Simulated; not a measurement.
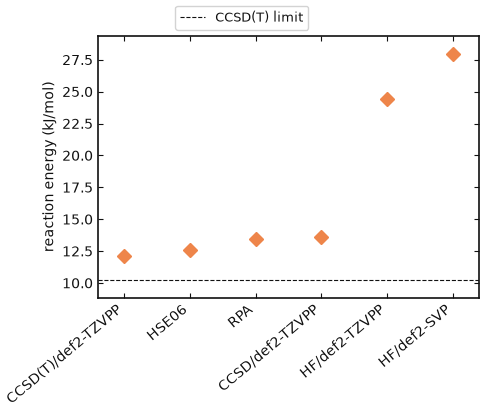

Electronic reaction energy of SnH₃SeCl ([Cl][SnH2][SeH]) + H₂Se ([SeH2]) → SnH₄Se₂ ([SeH][SnH2][SeH]) + HCl (Cl) (SMILES in brackets) at several levels (functionals in def2-TZVPP unless a basis is named), isolated molecules at PBE0-D4 triple-zeta geometries, minima by their frequencies, no zero-point or thermal terms. The line is frozen-core CCSD(T) at the basis limit (MP2 extrapolated from triple and quadruple zeta, plus CCSD(T) less MP2 in a smaller set). RPA holds a correlation term that converges slowly with the basis, so part of the distance to the limit is basis error. The distance of CCSD(T)/def2-TZVPP, CCSD/def2-TZVPP and HF/def2-SVP to the limit includes basis error. Core potentials past Kr.

**What range do the values span, the line included?**

From 10.2 kJ/mol (CCSD(T) limit) to 28.0 kJ/mol (HF/def2-SVP).

**Give the values.**

```csv
level,kJ/mol,less CCSD(T) limit
CCSD(T)/def2-TZVPP,12.1,1.9
HSE06,12.6,2.3
RPA,13.5,3.2
CCSD/def2-TZVPP,13.6,3.3
HF/def2-TZVPP,24.4,14.2
HF/def2-SVP,28.0,17.7
CCSD(T) limit,10.2,0.0
```

Note: no scalar relativity up to krypton; outer-core shells are correlated without core-valence functions, which makes the correlated values less sure; spin-orbit coupling is left out, and with Sn it can shift these values.
